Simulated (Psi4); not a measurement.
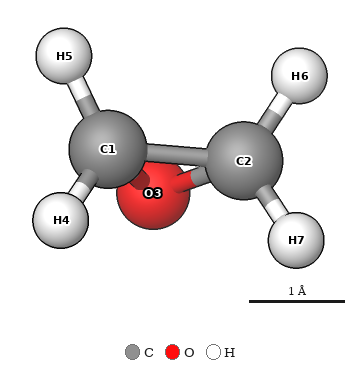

*The structure as given in the input (ball-and-stick view, seen at a tilt; atoms are numbered from 1 in the order of the input).*

Bond lengths as drawn: C–C 1.46 Å, C–H 1.09 Å and C–O 1.42 Å.

## Run report: C2H4O, single-point calculation

The run: single-point calculation of C2H4O. Method and program: MP2/cc-pVDZ, RHF, ddPCM solvent tetrahydrofuran (Psi4 1.11).

The geometry comes from this level: PBE0-D4/def2-TZVP.

## Input file (input.json)
```
{
 "schema_name": "qcschema_input",
 "schema_version": 1,
 "molecule": {
  "schema_name": "qcschema_molecule",
  "schema_version": 2,
  "symbols": ["C", "C", "O", "H", "H", "H", "H"],
  "geometry": [-1.14233944, -0.51570626, -0.57390982, 1.22832198, 0.31029303, 0.56124866, -0.64231791, 2.07983257, -0.16308336, -1.17011842, -1.10492287, -2.54149267, -2.60479849, -1.32866644, 0.61775147, 1.50611172, 0.10355699, 2.5860902, 2.9407918, 0.32730056, -0.57315393],
  "molecular_charge": 0,
  "molecular_multiplicity": 1,
  "fix_symmetry": "c1",
  "fix_com": true,
  "fix_orientation": true
 },
 "driver": "energy",
 "model": {
  "method": "mp2",
  "basis": "cc-pVDZ"
 },
 "keywords": {
  "scf_type": "out_of_core",
  "mp2_type": "df",
  "df_scf_guess": false,
  "soscf": true,
  "ddx": true,
  "ddx_model": "pcm",
  "ddx_solvent": "tetrahydrofuran",
  "ddx_radii_set": "bondi"
 }
}
```

Command:
```bash
psi4 --qcschema input.json -n 1 --memory 1600MB
```

## Output
```
Psi4 1.11 release

  PCM or DDX continuum solvation does not make use of molecular symmetry: further calculations in C1 point group.

   => Loading Basis Set <=

    Name: CC-PVDZ
    Role: ORBITAL
    Keyword: BASIS

         ---------------------------------------------------------
                                   SCF
                              RHF Reference
                        1 Threads,   1525 MiB Core
         ---------------------------------------------------------

  ==> Geometry <==

    Molecular point group: c1
    Full point group: C1

    Geometry (in Bohr), charge = 0, multiplicity = 1:

       Center              X                  Y                   Z               Mass
    ------------   -----------------  -----------------  -----------------  -----------------
         C           -1.142339440000    -0.515706260000    -0.573909820000    12.000000000000
         C            1.228321980000     0.310293030000     0.561248660000    12.000000000000
         O           -0.642317910000     2.079832570000    -0.163083360000    15.994914619570
         H           -1.170118420000    -1.104922870000    -2.541492670000     1.007825032230
         H           -2.604798490000    -1.328666440000     0.617751470000     1.007825032230
         H            1.506111720000     0.103556990000     2.586090200000     1.007825032230
         H            2.940791800000     0.327300560000    -0.573153930000     1.007825032230

  Running in c1 symmetry.

  Rotational constants: A =      0.74559  B =      0.67020  C =      0.41182 [cm^-1]
  Rotational constants: A =  22352.28371  B =  20092.16851  C =  12346.09035 [MHz]
  Nuclear repulsion =   75.707398170660454

  Charge       = 0
  Multiplicity = 1
  Electrons    = 24
  Nalpha       = 12
  Nbeta        = 12

  ==> Algorithm <==

  SCF Algorithm Type is OUT_OF_CORE.
  DIIS enabled.
  MOM disabled.
  Fractional occupation disabled.
  Guess Type is SAD.
  Energy threshold   = 1.00e-08
  Density threshold  = 1.00e-08
  Integral threshold = 1.00e-12

  ==> Primary Basis <==

  Basis Set: CC-PVDZ
    Blend: CC-PVDZ
    Number of shells: 30
    Number of basis functions: 62
    Number of Cartesian functions: 65
    Spherical Harmonics?: true
    Max angular momentum: 2

  +----------------------------------------------------------------+
  |                                                                |
  |                        888      888 Y8b    d8Y                 |
  |                        888      888  Y8b  d8Y                  |
  |                        888      888   Y8888Y                   |
  |                    .d88888  .d88888    Y88Y                    |
  |                   d88  888 d88  888    d88b                    |
  |                   888  888 888  888   d8888b                   |
  |                   Y88b 888 Y88b 888  d8Y  Y8b                  |
  |                     Y88888   Y88888 d8Y    Y8b                 |
  |                                                                |
  |                              |
  |                         Version: 0.7.0                         |
  |                                                                |
  +----------------------------------------------------------------+
    enable_fmm              = True
    eta                     = 0.1
    fmm_local_lmax          = 6
    fmm_multipole_lmax      = 9
    incore                  = False
    jacobi_n_diis           = 20
    lmax                    = 9
    logfile                 =
    maxiter                 = 100
    n_lebedev               = 302
    n_proc                  = 1
    shift                   = 0.0
    solvent_kappa           = 0.0
    solvent_epsilon         = 7.4257
    solvent_epsilon_optical = 1.971
    tol                     = 1e-08

    DDX numerical integration setup:

    dft_block_scheme     = ATOMIC
    dft_nuclear_scheme   = BECKE
    dft_pruning_scheme   = ROBUST
    dft_radial_points    = 35
    dft_radial_scheme    = BECKE
    dft_spherical_points = 110

    Cavity sphere setup (in Angstrom):

    Charge       X            Y            Z          Radius
    ------   ----------   ----------   ----------   ----------
      6.00    -0.604500    -0.272900    -0.303700     2.040000
      6.00     0.650000     0.164200     0.297000     2.040000
      8.00    -0.339900     1.100600    -0.086300     1.824000
      1.00    -0.619200    -0.584700    -1.344900     1.440000
      1.00    -1.378400    -0.703100     0.326900     1.440000
      1.00     0.797000     0.054800     1.368500     1.440000
      1.00     1.556200     0.173200    -0.303300     1.440000

    Cavity sphere setup (in Bohr):

    Charge       X            Y            Z          Radius
    ------   ----------   ----------   ----------   ----------
      6.00    -1.142339    -0.515706    -0.573910     3.855041
      6.00     1.228322     0.310293     0.561249     3.855041
      8.00    -0.642318     2.079833    -0.163083     3.446860
      1.00    -1.170118    -1.104923    -2.541493     2.721206
      1.00    -2.604798    -1.328666     0.617751     2.721206
      1.00     1.506112     0.103557     2.586090     2.721206
      1.00     2.940792     0.327301    -0.573154     2.721206

  ==> Integral Setup <==

  ==> DiskJK: Disk-Based J/K Matrices <==

    J tasked:                  Yes
    K tasked:                  Yes
    wK tasked:                  No
    Memory [MiB]:             1144
    Schwarz Cutoff:          1E-12

  Minimum eigenvalue in the overlap matrix is 5.0487740280E-03.
  Reciprocal condition number of the overlap matrix is 9.7557554405E-04.
    Using symmetric orthogonalization.

  ==> Pre-Iterations <==

  SCF Guess: Superposition of Atomic Densities via on-the-fly atomic UHF (no occupation information).

   -------------------------
    Irrep   Nso     Nmo
   -------------------------
     A         62      62
   -------------------------
    Total      62      62
   -------------------------

  ==> Iterations <==

                        Total Energy        Delta E     RMS |[F,P]|

   @RHF iter SAD:  -152.41332390403676   -1.52413e+02   0.00000e+00
   @RHF iter   1:  -152.84029357433772   -4.26970e-01   4.36366e-03 DIIS/ADIIS
   @RHF iter   2:  -152.87596701977805   -3.56734e-02   2.00506e-03 DIIS/ADIIS
   @RHF iter   3:  -152.88181934837604   -5.85233e-03   6.09445e-04 SOSCF, nmicro=5
   @RHF iter   4:  -152.88256074537071   -7.41397e-04   1.24012e-05 SOSCF, nmicro=5
   @RHF iter   5:  -152.88256137570917   -6.30338e-07   1.61824e-06 SOSCF, nmicro=5
   @RHF iter   6:  -152.88256138577722   -1.00680e-08   2.15628e-07 SOSCF, nmicro=5
   @RHF iter   7:  -152.88256138594505   -1.67830e-10   2.89828e-08 SOSCF, nmicro=5
   @RHF iter   8:  -152.88256138594835   -3.29692e-12   3.85532e-09 SOSCF, nmicro=conv
  Energy and wave function converged.

  ==> Post-Iterations <==

    Orbital Energies [Eh]
    ---------------------

    Doubly Occupied:

       1A    -20.571215     2A    -11.285286     3A    -11.284487
       4A     -1.423616     5A     -0.930489     6A     -0.858972
       7A     -0.704003     8A     -0.662167     9A     -0.550398
      10A     -0.534764    11A     -0.449569    12A     -0.448920

    Virtual:

      13A      0.199902    14A      0.234682    15A      0.238771
      16A      0.288453    17A      0.294610    18A      0.300186
      19A      0.445430    20A      0.565383    21A      0.640341
      22A      0.707061    23A      0.746563    24A      0.781168
      25A      0.802987    26A      0.847815    27A      0.890229
      28A      0.900585    29A      0.976250    30A      1.005731
      31A      1.118415    32A      1.131416    33A      1.241933
      34A      1.374743    35A      1.378538    36A      1.481085
      37A      1.515232    38A      1.683984    39A      1.738315
      40A      1.783155    41A      1.793859    42A      1.831835
      43A      1.895105    44A      1.918132    45A      2.002403
      46A      2.038275    47A      2.075476    48A      2.123037
      49A      2.145166    50A      2.246216    51A      2.439852
      52A      2.544357    53A      2.610212    54A      2.740159
      55A      2.827768    56A      3.000108    57A      3.075653
      58A      3.182253    59A      3.359767    60A      3.443089
      61A      3.588852    62A      3.639046

    Final Occupation by Irrep:
              A
    DOCC [    12 ]
    NA   [    12 ]
    NB   [    12 ]

  @RHF Final Energy:  -152.88256138594835

   => Energetics <=

    Nuclear Repulsion Energy =             75.7073981706604542
    One-Electron Energy =                -357.8598113240473140
    Two-Electron Energy =                 129.2752129879476684
    DD Solvation Energy =                 -0.0053612205091369
    Total Energy =                       -152.8825613859483497

Computation Completed

Properties will be evaluated at   0.000000,   0.000000,   0.000000 [a0]

Properties computed using the SCF density matrix

 Multipole Moments:

 ------------------------------------------------------------------------------------
     Multipole            Electronic (a.u.)      Nuclear  (a.u.)        Total (a.u.)
 ------------------------------------------------------------------------------------

 L = 1.  Multiply by 2.5417464519 to convert [e a0] to [Debye]
 Dipole X            :          4.2529288           -3.9506614            0.3022674
 Dipole Y            :        -14.3659798           13.4034494           -0.9625304
 Dipole Z            :          1.3605483           -1.2914388            0.0691095
 Magnitude           :                                                    1.0112401

 ------------------------------------------------------------------------------------

	total time  =          9 seconds =       0.15 minutes

  //>>>>>>>>>>>>>>>>>>>>>>>>>>>>>>>>>>>//
  //               DFMP2               //
  //<<<<<<<<<<<<<<<<<<<<<<<<<<<<<<<<<<<//

   => Loading Basis Set <=

    Name: (CC-PVDZ AUX)
    Role: RIFIT
    Keyword: DF_BASIS_MP2

	 --------------------------------------------------------
	                          DF-MP2
	      2nd-Order Density-Fitted Moller-Plesset Theory
	              RMP2 Wavefunction,   1 Threads

	 --------------------------------------------------------

   => Auxiliary Basis Set <=

  Basis Set: (CC-PVDZ AUX)
    Blend: CC-PVDZ-RI
    Number of shells: 78
    Number of basis functions: 224
    Number of Cartesian functions: 258
    Spherical Harmonics?: true
    Max angular momentum: 3

	 --------------------------------------------------------
	                 NBF =    62, NAUX =   224
	 --------------------------------------------------------
	   CLASS    FOCC     OCC    AOCC    AVIR     VIR    FVIR
	   PAIRS       0      12      12      50      50       0
	 --------------------------------------------------------

	-----------------------------------------------------------
	 ==================> DF-MP2 Energies <====================
	-----------------------------------------------------------
	 Reference Energy          =    -152.8825613859483497 [Eh]
	 Singles Energy            =      -0.0000000000000000 [Eh]
	 Same-Spin Energy          =      -0.1159960058847063 [Eh]
	 Opposite-Spin Energy      =      -0.3509230036484898 [Eh]
	 Correlation Energy        =      -0.4669190095331961 [Eh]
	 Total Energy              =    -153.3494803954815495 [Eh]
	-----------------------------------------------------------
	 ================> DF-SCS-MP2 Energies <==================
	-----------------------------------------------------------
	 SCS Same-Spin Scale       =       0.3333333333333333 [-]
	 SCS Opposite-Spin Scale   =       1.2000000000000000 [-]
	 SCS Same-Spin Energy      =      -0.0386653352949021 [Eh]
	 SCS Opposite-Spin Energy  =      -0.4211076043781878 [Eh]
	 SCS Correlation Energy    =      -0.4597729396730899 [Eh]
	 SCS Total Energy          =    -153.3423343256214366 [Eh]
	-----------------------------------------------------------

	total time  =          0 seconds =       0.00 minutes

    Psi4 run time: 0:00:09.13
```

## File result.json
```
{
 "driver": "energy",
 "model": {
  "method": "mp2",
  "basis": "cc-pVDZ"
 },
 "success": true,
 "return_result": -153.34948039548155,
 "properties": {
  "calcinfo_nbasis": 62,
  "calcinfo_nmo": 62,
  "calcinfo_nalpha": 12,
  "calcinfo_nbeta": 12,
  "calcinfo_natom": 7,
  "nuclear_repulsion_energy": 75.70739817066045,
  "return_energy": -153.34948039548155,
  "scf_one_electron_energy": -357.8598113240473,
  "scf_two_electron_energy": 129.27521298794767,
  "scf_dipole_moment": [0.3022673952920072, -0.96253042798865, 0.06910950429105522],
  "scf_total_energy": -152.88256138594835,
  "scf_iterations": 8,
  "mp2_same_spin_correlation_energy": -0.11599600588470628,
  "mp2_opposite_spin_correlation_energy": -0.35092300364848983,
  "mp2_singles_energy": -4.293723698970754e-28,
  "mp2_doubles_energy": -0.4669190095331961,
  "mp2_correlation_energy": -0.4669190095331961,
  "mp2_total_energy": -153.34948039548155
 }
}
```

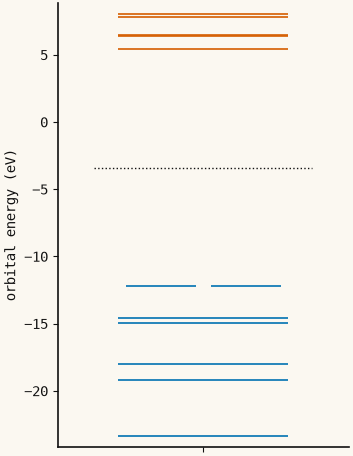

*Orbital energies near the frontier (SCF reference); the dotted line parts filled from empty levels, and levels within 0.02 eV of each other stand side by side.*

Highest filled −12.22 eV, lowest empty 5.44 eV, 17.66 eV apart.

## Summary

- outcome: converged
- total energy: −153.349480 hartree
- SCF energy: −152.882561 hartree
- MP2 energy: −153.349480 hartree
- correlation energy: −0.466919 hartree
- solvation energy: −0.005361 hartree
- basis functions: 62
- HOMO of the SCF reference: −12.22 eV
- LUMO of the SCF reference: 5.44 eV
- hardware: 1 thread of AMD EPYC (Zen 3), 24 GiB of memory available, shared host
- wall time: 11 s
- peak memory: 0.22 GiB

Settings chosen away from the usual ones: df_scf_guess set to false; soscf set to true; scf_type set to out_of_core (from direct).
